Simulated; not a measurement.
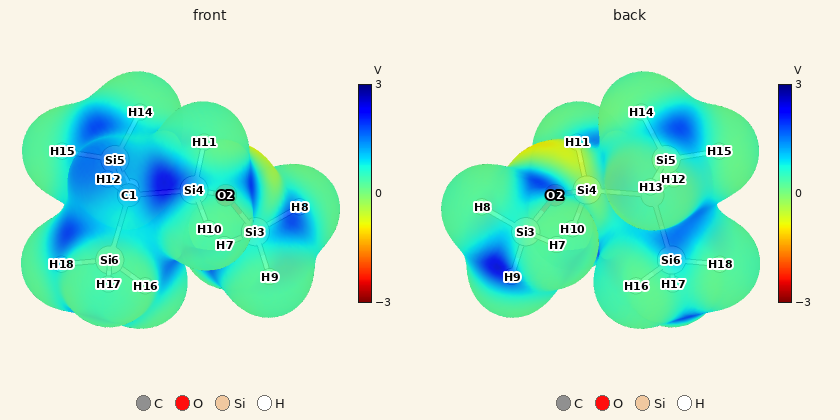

Figure 1: CH$_{12}$OSi$_{4}$ (SMILES [SiH3]O[SiH2]C([SiH3])[SiH3]). The electrostatic potential painted on the density surface at 0.004 e/bohr³, seen from the front and from behind; the colour scale runs from red (negative) to blue (positive).

Geometry: r2SCAN-D4/def2-SVP.

All numbers below come from isolated molecule in a Gaussian basis; Kohn-Sham density functional theory, functional PBE0.

The calculation's input:

```
basis:
  gaussian:
    orbitals: def2-SVPD
crystal:
  periodic: [false, false, false]
  atoms:
    - {symbol: C, position_ang: [1.877018, -0.431840, 1.516231]}
    - {symbol: O, position_ang: [-0.599396, 0.978219, 1.190869]}
    - {symbol: Si, position_ang: [-2.162655, 0.454287, 0.991737]}
    - {symbol: Si, position_ang: [0.959853, 0.937260, 0.618858]}
    - {symbol: Si, position_ang: [1.460144, -0.411951, 3.362418]}
    - {symbol: Si, position_ang: [1.529598, -2.119724, 0.745509]}
    - {symbol: H, position_ang: [-2.437345, -0.683494, 1.916125]}
    - {symbol: H, position_ang: [-3.090402, 1.577581, 1.303291]}
    - {symbol: H, position_ang: [-2.379452, 0.006079, -0.417618]}
    - {symbol: H, position_ang: [0.940497, 0.694647, -0.858669]}
    - {symbol: H, position_ang: [1.596640, 2.256107, 0.896706]}
    - {symbol: H, position_ang: [2.962366, -0.229982, 1.421536]}
    - {symbol: H, position_ang: [0.126601, -1.042603, 3.595103]}
    - {symbol: H, position_ang: [1.432215, 0.986019, 3.891364]}
    - {symbol: H, position_ang: [2.488071, -1.189319, 4.119143]}
    - {symbol: H, position_ang: [0.053575, -2.274896, 0.552850]}
    - {symbol: H, position_ang: [2.196028, -2.239653, -0.586376]}
    - {symbol: H, position_ang: [2.005876, -3.232216, 1.624146]}
hamiltonian:
  xc: pbe0
output:
  forces: true
  orbitals: {seedname: orbitals}
```

Launched as:

```sh
dft run input.yaml --threads 4 --pin off --max-ram 7830MiB --events-out events.jsonl --progress --plain --runs-dir runs
```

### Where is the surface potential most negative and most positive?

The most negative region (about −0.9 V, or −21 kcal/mol for a unit charge) lies over O2, the most positive (about +2.2 V, or +51 kcal/mol for a unit charge) over Si3 and Si4.

### What dipole moment does the calculation give?

Its dipole moment is 0.72 D.

Run time: the run behind this (18 atoms in its input) took 9.6 s (wall time) on 4 threads of Arm Neoverse V2. The host was shared, so the time is rough. The program was a development build.
